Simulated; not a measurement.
# Cs2Li: what a guessed cell relaxes into, part 2 of 2

Aim: relax a trial structure of Cs2Li and see where it ends.

DFT PBE, scalar-relativistic, plane waves, PAW. The steps go on from the part before.

## (4) Full relaxation

The end of the coarse run is made exact in the group found at a tolerance of 0.06 Å and reduced to its primitive cell.

input.yaml reads:

```yaml
crystal:
  lattice:
    - [0.0, 4.9824707676, 4.9824707676]
    - [4.9824707676, 0.0, 4.9824707676]
    - [4.9824707676, 4.9824707676, 0.0]
  atoms:
    - { symbol: Cs, position: [0.25, 0.25, 0.25] }
    - { symbol: Cs, position: [0.75, 0.75, 0.75] }
    - { symbol: Li, position: [0.0, 0.0, 0.0] }
basis:
  ecutwfc: 420
kpoints:
  mp_grid: { grid: [8, 8, 8] }
hamiltonian:
  xc: pbe
scf:
  occupations: { method: gaussian, width: 0.1 }
output:
  forces: true
  stress: true
  eigenvalues: true
relax:
  adjacent_minimum: "off"
  f_tol: 0.01
  max_steps: 80
  cell: { stress_tol: 0.05 }
```

Run with:

```
$ dft run input.yaml --threads 1 --pin off --max-ram 2048MiB --backend cpu --events-out ev --progress --plain --runs-dir out
```

Standard output:

```text
Warning: RAYON_NUM_THREADS=1 ignored (pool sized by the plan → 1); use --threads N
Engine: dft, x86_64-unknown-linux-gnu
Pseudopotentials: kind: paw
Pseudopotential: Cs, paw, valence charge 9, recommended cutoff 420 eV (normal), Cs.paw
Pseudopotential: Li, paw, valence charge 3, recommended cutoff 420 eV (normal), Li.paw
Functional definition: PBE
  parameter kappa = 0.804
  parameter beta = 0.06672455060314922
  exchange = pbe_x(kappa = kappa, mu = beta*pi^2/3)
  correlation = pbe_c(beta = beta)
Crystal: 3 atoms, lattice volume = 247.380 Å³
Basis set: ecut = 420 eV, 4909 PW (Γ), exchange–correlation on 96×96×96 points (8 copies of the dense FFT grid, shifted against one another)
Bands: 15, of which v1, the nominal top of the filled ones, is band 11 counted from 1 (10 counted from 0)
Symmetry: 48 space group operations
Space group: Fm-3m (ITA 225), of the structure as read, at distance tolerance 6.3e-5 Å
k-points: 29 of 512
Non-local potential: Cs, projectors of the file, l = 0: 3, l = 1: 2, l = 2: 2, l = 3: 2
Non-local potential: Li, projectors of the file, l = 0: 3, l = 1: 2, l = 2: 1
PAW form: soft (Blöchl's): semilocal exchange-correlation on the pseudo side does not see the compensation charge
PAW one-centre angular grid: Cs, 194 points (default); XC on 64 Gauss nodes
PAW one-centre angular grid: Li, 110 points (default); XC on 64 Gauss nodes
Initial density: superposition of atomic densities (neutral atoms: chi_scale 0, normalization atom), corrected by the library's trained network
Initial wavefunctions: pseudopotential atomic-orbital guess
Functional: x = pbe(κ = 0.804, μ = 0.2195149727645171), c = pbe(β = 0.06672455060314922)
SCF iter   1: F=—  HF=-11545.659582 eV  |F-HF|=—  |Δ(HF+E_count)|=         —  Δρ=5.09e-4  dr2=4.32e-4  ethr=1.77e-3  ⟨swp⟩=6.4  Hψ=2593  notcnv=0
preconditioner: auto → Kerker (q_TF=auto, 1.809 Å⁻¹)  [metal: Δε(μ)=0.067 eV  Ē_g=1.820 eV  σ=0.100 eV  W_gap=0.36  n_scr=26 (ndim 8)  ℏωp=4.1 eV  f_vac=0.000  D(μ)=4.34/eV (n_scr^D=14)]
SCF iter   2: F=—  HF=-11545.661082 eV  |F-HF|=—  |Δ(HF+E_count)|=   1.50e-3  Δρ=3.09e-4  dr2=2.13e-4  ethr=2.06e-6  ⟨swp⟩=2.9  Hψ=979  notcnv=0
SCF iter   3: F=—  HF=-11545.661854 eV  |F-HF|=—  |Δ(HF+E_count)|=   7.72e-4  Δρ=6.71e-5  dr2=3.43e-5  ethr=1.02e-6  ⟨swp⟩=2.0  Hψ=664  notcnv=0
SCF iter   4: F=—  HF=-11545.661836 eV  |F-HF|=—  |Δ(HF+E_count)|=   1.85e-5  Δρ=2.21e-5  dr2=5.81e-6  ethr=1.63e-7  ⟨swp⟩=2.0  Hψ=702  notcnv=0
SCF iter   5: F=—  HF=-11545.661836 eV  |F-HF|=—  |Δ(HF+E_count)|=   4.70e-7  Δρ=1.55e-5  dr2=1.00e-6  ethr=2.77e-8  ⟨swp⟩=2.0  Hψ=480  notcnv=0
SCF iter   6: F=—  HF=-11545.661837 eV  |F-HF|=—  |Δ(HF+E_count)|=   4.11e-7  Δρ=8.12e-6  dr2=3.56e-7  ethr=4.78e-9  ⟨swp⟩=2.0  Hψ=485  notcnv=0
SCF iter   7: F=-11545.661837 eV  HF=-11545.661837 eV  |F-HF|=8.44e-9  |Δ(HF+E_count)|=   1.64e-7  Δρ=2.00e-6  dr2=4.15e-8  ethr=4.76e-10  ⟨swp⟩=4.4  Hψ=2152  notcnv=0
SCF 1 converged in 7 iterations: F = -11545.661837 eV  dr2 = 4.15e-8
relax step   1: F+E_penalty+E_count = -11545.66183683 eV  Δ(F+E_penalty+E_count) = +0.000e0 eV  max|allowed force component| = 1.253e-18 eV/Å  Δτ_max = 0.0000 Å  P = +0.151 GPa  Ω = 247.380 Å³  (7 SCF iters, dr2 threshold 1.00e-7 eV, accepted)
Crystal: 3 atoms, lattice volume = 249.462 Å³
Initial density: handed on by an earlier stage of this run
Initial wavefunctions: those handed on with the density
iter 1 solved again at ethr=1.85e-7 eV; its pass at ethr=3.10e-3 eV (dr2=3.88e-5 eV) is discarded
SCF iter   1: F=—  HF=-11545.663633 eV  |F-HF|=—  |Δ(HF+E_count)|=         —  Δρ=4.90e-5  dr2=2.89e-5  ethr=1.85e-7  ⟨swp⟩=3.2  Hψ=3318  notcnv=0
preconditioner: auto → Kerker (q_TF=auto, 1.806 Å⁻¹)  [metal: Δε(μ)=0.065 eV  Ē_g=1.816 eV  σ=0.100 eV  W_gap=0.36  n_scr=26 (ndim 8)  ℏωp=4.1 eV  f_vac=0.000  D(μ)=4.31/eV (n_scr^D=14)]
SCF iter   2: F=—  HF=-11545.663636 eV  |F-HF|=—  |Δ(HF+E_count)|=   2.61e-6  Δρ=3.43e-5  dr2=1.68e-5  ethr=1.37e-7  ⟨swp⟩=1.0  Hψ=435  notcnv=0
SCF iter   3: F=—  HF=-11545.663632 eV  |F-HF|=—  |Δ(HF+E_count)|=   3.61e-6  Δρ=1.14e-5  dr2=1.95e-6  ethr=7.98e-8  ⟨swp⟩=2.0  Hψ=479  notcnv=0
SCF iter   4: F=-11545.663632 eV  HF=-11545.663632 eV  |F-HF|=1.27e-8  |Δ(HF+E_count)|=   4.97e-7  Δρ=2.15e-6  dr2=3.14e-8  ethr=2.71e-10  ⟨swp⟩=4.7  Hψ=2176  notcnv=0
SCF 2 converged in 4 iterations: F = -11545.663632 eV  dr2 = 3.14e-8
relax step   2: F+E_penalty+E_count = -11545.66363197 eV  Δ(F+E_penalty+E_count) = -1.795e-3 eV  max|allowed force component| = 1.320e-17 eV/Å  Δτ_max = 0.0000 Å  P = +0.126 GPa  Ω = 249.462 Å³  energy of the carried Pulay correction = -3.157e-6 eV  (4 SCF iters, dr2 threshold 5.70e-8 eV, accepted)
Crystal: 3 atoms, lattice volume = 260.467 Å³
Basis set: ecut = 420 eV, 5029 PW (Γ), exchange–correlation on 96×96×96 points (8 copies of the dense FFT grid, shifted against one another)
iter 1 solved again at ethr=3.08e-6 eV; its pass at ethr=3.10e-3 eV (dr2=6.47e-4 eV) is discarded
SCF iter   1: F=—  HF=-11545.668188 eV  |F-HF|=—  |Δ(HF+E_count)|=         —  Δρ=2.40e-4  dr2=7.37e-4  ethr=3.08e-6  ⟨swp⟩=2.5  Hψ=3385  notcnv=0
preconditioner: auto → Kerker (q_TF=auto, 1.793 Å⁻¹)  [metal: Δε(μ)=0.058 eV  Ē_g=1.797 eV  σ=0.100 eV  W_gap=0.32  n_scr=26 (ndim 8)  ℏωp=4.0 eV  f_vac=0.001  D(μ)=4.20/eV (n_scr^D=14)]
SCF iter   2: F=—  HF=-11545.668177 eV  |F-HF|=—  |Δ(HF+E_count)|=   1.06e-5  Δρ=1.65e-4  dr2=4.22e-4  ethr=3.08e-6  ⟨swp⟩=1.0  Hψ=435  notcnv=0
SCF iter   3: F=—  HF=-11545.668091 eV  |F-HF|=—  |Δ(HF+E_count)|=   8.59e-5  Δρ=5.58e-5  dr2=5.54e-5  ethr=2.01e-6  ⟨swp⟩=2.0  Hψ=479  notcnv=0
SCF iter   4: F=—  HF=-11545.668082 eV  |F-HF|=—  |Δ(HF+E_count)|=   8.73e-6  Δρ=1.40e-5  dr2=1.48e-6  ethr=2.64e-7  ⟨swp⟩=2.0  Hψ=482  notcnv=0
SCF iter   5: F=—  HF=-11545.668048 eV  |F-HF|=—  |Δ(HF+E_count)|=   3.42e-5  Δρ=5.55e-6  dr2=4.38e-7  ethr=7.04e-9  ⟨swp⟩=2.7  Hψ=747  notcnv=0
SCF iter   6: F=—  HF=-11545.668048 eV  |F-HF|=—  |Δ(HF+E_count)|=   2.11e-7  Δρ=2.43e-6  dr2=6.50e-8  ethr=2.09e-9  ⟨swp⟩=2.0  Hψ=490  notcnv=0
SCF iter   7: F=-11545.668048 eV  HF=-11545.668048 eV  |F-HF|=5.91e-9  |Δ(HF+E_count)|=   2.23e-8  Δρ=9.56e-7  dr2=5.61e-9  ethr=1.89e-10  ⟨swp⟩=4.9  Hψ=1727  notcnv=0
SCF 3 converged in 7 iterations: F = -11545.668048 eV  dr2 = 5.61e-9
relax step   3: F+E_penalty+E_count = -11545.66804846 eV  Δ(F+E_penalty+E_count) = -4.416e-3 eV  max|allowed force component| = 1.050e-17 eV/Å  Δτ_max = 0.0000 Å  P = +0.007 GPa  Ω = 260.467 Å³  energy of the carried Pulay correction = -1.941e-5 eV  (7 SCF iters, dr2 threshold 3.96e-8 eV, accepted)
Initial wavefunctions: pseudopotential atomic-orbital guess (no wavefunctions were taken with the density)
iter 1 solved again at ethr=3.57e-8 eV; its pass at ethr=3.10e-3 eV (dr2=7.50e-6 eV) is discarded
SCF iter   1: F=—  HF=-11545.667935 eV  |F-HF|=—  |Δ(HF+E_count)|=         —  Δρ=3.40e-5  dr2=8.47e-8  ethr=3.57e-8  ⟨swp⟩=4.5  Hψ=4236  notcnv=0
preconditioner: auto → Kerker (q_TF=auto, 1.793 Å⁻¹)  [metal: Δε(μ)=0.059 eV  Ē_g=1.801 eV  σ=0.100 eV  W_gap=0.32  n_scr=26 (ndim 8)  ℏωp=4.0 eV  f_vac=0.000  D(μ)=4.22/eV (n_scr^D=14)]
SCF iter   2: F=—  HF=-11545.668027 eV  |F-HF|=—  |Δ(HF+E_count)|=   9.21e-5  Δρ=1.71e-5  dr2=2.54e-8  ethr=4.03e-10  ⟨swp⟩=2.0  Hψ=752  notcnv=0
SCF iter   3: F=—  HF=-11545.668067 eV  |F-HF|=—  |Δ(HF+E_count)|=   4.03e-5  Δρ=1.02e-6  dr2=1.46e-9  ethr=1.21e-10  ⟨swp⟩=2.0  Hψ=751  notcnv=0
SCF iter   4: F=—  HF=-11545.668067 eV  |F-HF|=—  |Δ(HF+E_count)|=   1.15e-7  Δρ=2.77e-7  dr2=7.37e-10  ethr=6.94e-12  ⟨swp⟩=2.0  Hψ=740  notcnv=0
SCF iter   5: F=—  HF=-11545.668067 eV  |F-HF|=—  |Δ(HF+E_count)|=   3.22e-9  Δρ=1.12e-7  dr2=2.18e-10  ethr=3.51e-12  ⟨swp⟩=2.0  Hψ=479  notcnv=0
SCF iter   6: F=—  HF=-11545.668067 eV  |F-HF|=—  |Δ(HF+E_count)|=  7.46e-11  Δρ=7.11e-8  dr2=9.41e-11  ethr=1.04e-12  ⟨swp⟩=1.3  Hψ=445  notcnv=0
SCF iter   7: F=-11545.668067 eV  HF=-11545.668067 eV  |F-HF|=7.28e-12  |Δ(HF+E_count)|=  5.46e-12  Δρ=3.93e-8  dr2=2.63e-11  ethr=1.00e-12  ⟨swp⟩=5.4  Hψ=1831  notcnv=0
SCF 4 converged in 7 iterations: F = -11545.668067 eV  dr2 = 2.63e-11
relax step   4: F+E_penalty+E_count = -11545.66806745 eV  Δ(F+E_penalty+E_count) = -1.899e-5 eV  max|allowed force component| = 1.041e-17 eV/Å  Δτ_max = 0.0000 Å  P = +0.007 GPa  Ω = 260.467 Å³  stress off target by 6.83e-3 GPa  SCF on the basis re-selected at this cell (its energy is not comparable with the rows above)  (7 SCF iters)
basis re-selected at this cell: Δ(F+E_penalty+E_count) = -1.899e-5 eV, ΔP = +0.000 GPa vs the last step (what re-selecting the basis moved, of the pressure what is left beyond the Pulay correction that the steps carried, after the strain that the cell walked since its last selection, with what the two solves' SCF thresholds leave and, on support functions, any second-order correction that the steps lacked; it is no measure of the basis error at this ecutwfc). This SCF's stress stands 6.83e-3 GPa from its target on what of the cell is left free (relax.cell.stress_tol is 5.00e-2 GPa) and its largest allowed force component is 1.04e-17 eV/Å (relax.f_tol is 1.00e-2 eV/Å): within both
SCF converged after 7 iterations
Free energy (F): -11545.668067 eV
Harris-Foulkes:  -11545.668067 eV  (|F-HF|=7.28e-12)
Internal energy: -11545.646969 eV  (E = F + TS)
E sigma→0 (E₀):  -11545.657518 eV
Entropy (-TS):   -0.021099 eV (-7.033 meV/atom)
Fermi energy:    1.829236 eV
--- Per-component energies (eV) ---
  E_band       = -278.994243
  E_kinetic    = 302.118172
  E_local      = -950.127003  (includes V_loc(G=0)·N_el)
  E_nonlocal   = 27.090800
  E_hartree    = 328.684370
  E_xc         = -355.267277
  E_vxc        = -261.335058  (∫ρ·V_xc dr)
  E_paw        = -10154.448858  (= ΣΔE_a)
  E_vpaw       = -54.109965  (= ΣTr[D̂ρ^β])
  E_aug_tail   = 0.000013  (compensation charges beyond the density's cutoff)
  E_ewald      = -743.697186
  E_smearing   = -0.021099  (= −TS)
  E_closure    = 0.000000  (closes the sum)
  Σ components = -11545.668067   (vs F -11545.668067, Δ=0.00e0)
--- Forces (eV/Å), atoms counted from 1 ---
  atom   1  Cs     0.00000000     0.00000000     0.00000000
  atom   2  Cs    -0.00000000    -0.00000000    -0.00000000
  atom   3  Li    -0.00000000     0.00000000    -0.00000000
  max |Σ_I F_I| component: 2.89e-18 eV/Å
--- Stress (GPa, compression-positive) ---
        0.006828       0.000000       0.000000
        0.000000       0.006828       0.000000
        0.000000       0.000000       0.006828
  P = ⅓ Tr σ = 0.0068 GPa (0.068 kbar)
--- Band table (eV; the first three rows and the last of 29) ---
  k-point 0: bands = ["-45.9561", "-21.8004", "-21.7836", "-8.6623", "-8.6623", "-8.6623", "-8.5506", "-8.5506", "-8.5506", "-0.0042", "2.5155", "2.5155", "2.5155", "3.4048", "3.4048"]
  k-point 1: bands = ["-45.9561", "-21.7998", "-21.7842", "-8.6592", "-8.6584", "-8.6584", "-8.5562", "-8.5552", "-8.5552", "0.0799", "2.3966", "2.5604", "2.5604", "3.4335", "3.4335"]
  k-point 2: bands = ["-45.9561", "-21.7979", "-21.7860", "-8.6500", "-8.6470", "-8.6470", "-8.5714", "-8.5680", "-8.5680", "0.3212", "2.1278", "2.6780", "2.6780", "3.5207", "3.5207"]
  k-point 28: bands = ["-45.9561", "-21.7919", "-21.7919", "-8.6927", "-8.6911", "-8.6104", "-8.6104", "-8.5307", "-8.5301", "1.3011", "1.9471", "1.9471", "2.4584", "3.2319", "3.9906"]
--- Relaxed structure (3 steps of the walk, 3 accepted, 1 SCFs on fresh bases) ---
  F+E_penalty+E_count = -11545.66806745 eV   max|allowed force component| = 1.041e-17 eV/Å   (the final SCF, on the basis selected at the relaxed cell)
  cell:  # Å, volume = 260.4670 Å³
    - [1.977641270267601e-33, 5.068828114025315, 5.068828114025315]
    - [5.068828114025315, 5.011776085480896e-34, 5.068828114025315]
    - [5.068828114025315, 5.068828114025315, 1.0393762795226865e-33]
  atoms:
    - { symbol: Cs, position: [0.25, 0.25, 0.25] }
    - { symbol: Cs, position: [0.75, 0.75, 0.75] }
    - { symbol: Li, position: [2.764842896289671e-35, -6.65709745902756e-35, -1.080436180346207e-34] }
```

Run time: 21 s. Hardware: 1 thread of Intel Xeon Platinum 8488C (Sapphire Rapids), shared host; peak memory 0.54 GiB.

Step by step:

```csv
step,energy from step 1 (eV/cell),largest force component (eV/Å),pressure (GPa),volume (Å³)
1,0.0000,0.0000,0.15,247.38
2,-0.0018,0.0000,0.13,249.46
3,-0.0062,0.0000,0.01,260.47
4,-0.0062,0.0000,0.01,260.47
```

Step 1 is the start. Step 4 repeats the geometry before it on a plane-wave basis chosen anew for that cell, so its energy need not be comparable with the rows above.

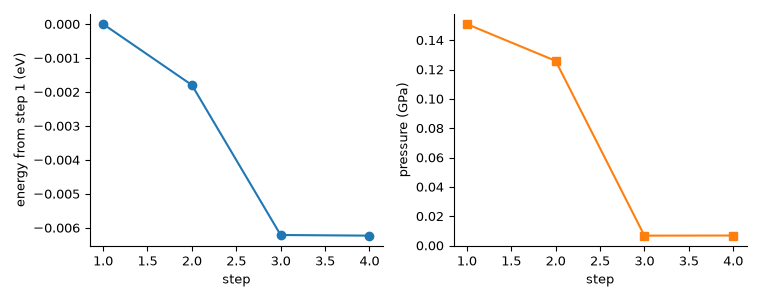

Energy and pressure along the relaxation.

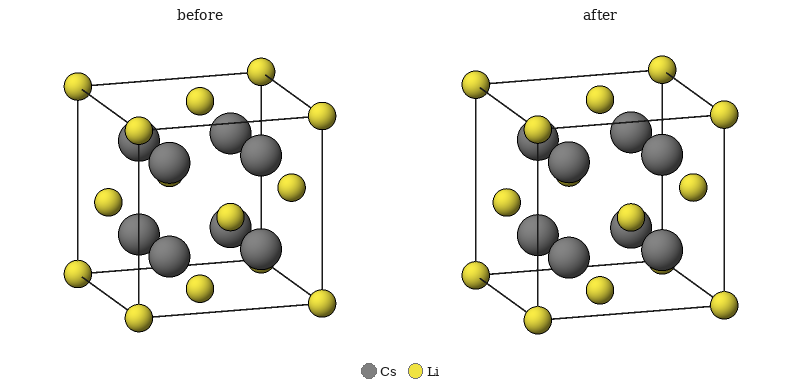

The structure before (left) and after (right) the relaxation, drawn at the same scale.

Lengths and angles in the start's conventional setting:

|  | before | after | change |
| --- | --- | --- | --- |
| a (Å) | 9.965 | 10.138 | +1.7 % |
| b (Å) | 9.965 | 10.138 | +1.7 % |
| c (Å) | 9.965 | 10.138 | +1.7 % |
| volume (Å³/atom) | 82.46 | 86.82 | +5.3 % |
| shortest distance (Å) | 4.315 | 4.390 | +1.7 % |
| space group (0.01 Å) | Fm-3m | Fm-3m | same |

The run keeps the 48 symmetry operations of the start, so it could not have lowered the symmetry.

## (5) Changing settings: mp_grid.shift [0.5, 0.5, 0.5], xc revpbe, occupations.method tetrahedron_uncorrected, ecutwfc left out, width left out

Edit input.yaml of step 4 so:

```diff
@@ -9,14 +9,12 @@
     - { symbol: Li, position: [0.0, 0.0, 0.0] }
-basis:
-  ecutwfc: 420
 kpoints:
-  mp_grid: { grid: [8, 8, 8] }
+  mp_grid: { grid: [8, 8, 8], shift: [0.5, 0.5, 0.5] }
 hamiltonian:
-  xc: pbe
+  xc: revpbe
 scf:
-  occupations: { method: gaussian, width: 0.1 }
+  occupations: { method: tetrahedron_uncorrected }
 output:
   forces: true
+  eigenvalues: true
   stress: true
-  eigenvalues: true
 relax:
```

Run with:

```
$ dft run input.yaml --threads 1 --pin off --max-ram 2048MiB --backend cpu --events-out ev --progress --plain --runs-dir out
```

Standard output, shortened:

```text
Warning: relax: with tetrahedron occupations the Hellmann–Feynman forces and the energy need not agree along the walk (scf.occupations.method in the input reference, under Limitations); prefer a smearing scheme for the relaxation and re-run the relaxed geometry with tetrahedron [...]
Warning: crystal.symmetry: narrowed to the stabiliser of the k-point mesh — unitary ops 48 → 12; excluded 36 operations that carry a point of the 8×8×8 mesh (shift [0.5, 0.5, 0.5]) off the mesh (the run samples exactly the mesh kpoints.mp_grid names, as under crystal.symmetry.detect: [...]
Warning: RAYON_NUM_THREADS=1 ignored (pool sized by the plan → 1); use --threads N
[...]
[... 3 set-up lines as earlier in the session ...]
Functional definition: revPBE
[...]
Crystal: 3 atoms, lattice volume = 247.380 Å³
Basis set: ecut = 420 eV, 4909 PW (Γ), exchange–correlation on 96×96×96 points (8 copies of the dense FFT grid, shifted against one another)
[...]
  atom   1  Cs    -0.00004439    -0.00004439    -0.00004439
  atom   2  Cs     0.00004439     0.00004439     0.00004439
  atom   3  Li     0.00000000    -0.00000000    -0.00000000
[...]
--- Stress (GPa, compression-positive) ---
        0.005708       0.000809       0.000809
        0.000809       0.005708       0.000809
        0.000809       0.000809       0.005708
  P = ⅓ Tr σ = 0.0057 GPa (0.057 kbar)
--- Band table (eV; the first three rows and the last of 60) ---
  k-point 0: bands = ["-46.3841", "-22.1322", "-22.1213", "-8.9878", "-8.9876", "-8.9876", "-8.9068", "-8.9067", "-8.9067", "-0.1171", "2.2983", "2.3447", "2.3447", "3.2344", "3.2344"]
[...]
--- Relaxed structure (4 steps of the walk, 4 accepted, 1 SCFs on fresh bases) ---
  F+E_penalty+E_count = -11560.00052771 eV   max|allowed force component| = 4.439e-5 eV/Å   (the final SCF, on the basis selected at the relaxed cell)
  cell:  # Å, volume = 283.7832 Å³
    - [0.0010819131389353974, 5.216316456776833, 5.216316456776833]
    - [5.216316456776833, 0.001081913138935363, 5.216316456776833]
    - [5.216316456776833, 5.216316456776833, 0.0010819131389353802]
  atoms:
    - { symbol: Cs, position: [0.2499995450198762, 0.2499995450198762, 0.2499995450198761] }
    - { symbol: Cs, position: [0.7500004549801238, 0.7500004549801238, 0.7500004549801236] }
    - { symbol: Li, position: [1.0200155546469367e-21, 1.1333506162746464e-22, -1.1333506162741348e-22] }
```

Run time: 48 s. Hardware: 1 thread of Intel Xeon Platinum 8488C (Sapphire Rapids), shared host; peak memory 0.64 GiB.

```csv
run,ending,energy change,pressure (GPa),gap (eV),force (eV/Å),cycles,time
step 4,converged,-,0.0,0.00,0.00,-,21 s
variant,converged,not comparable,0.0,0.00,0.00,36,48 s
```

After a change of functional the difference of the totals has no physical meaning; the final volume goes from 260.47 to 283.78 Å³. The k-point mesh and smearing changed too. Cost: 48 s against 21 s.

## (6) Outcome

What follows sums up all 2 parts. Changes of volume or cell count from the first structure of part 1.

| quantity | value |
| --- | --- |
| symmetry at the end (tolerance 0.05 Å) | space group Fm-3m (No. 225) |
| conventional cell | a = 10.138 Å, b = 10.138 Å, c = 10.138 Å, α = 90.00°, β = 90.00°, γ = 90.00° |
| volume | 86.82 Å³/atom |
| energy over the elements | +0.19 eV/atom |
| gap on the mesh | none (metal) |

What this shows: The space group Fm-3m (No. 225) is kept, and the volume per atom grows by 26.6 % from the first guess. With a positive formation energy it can't be a ground state. No finished test with a distortion of lower symmetry is shown, so the end may be a saddle point.
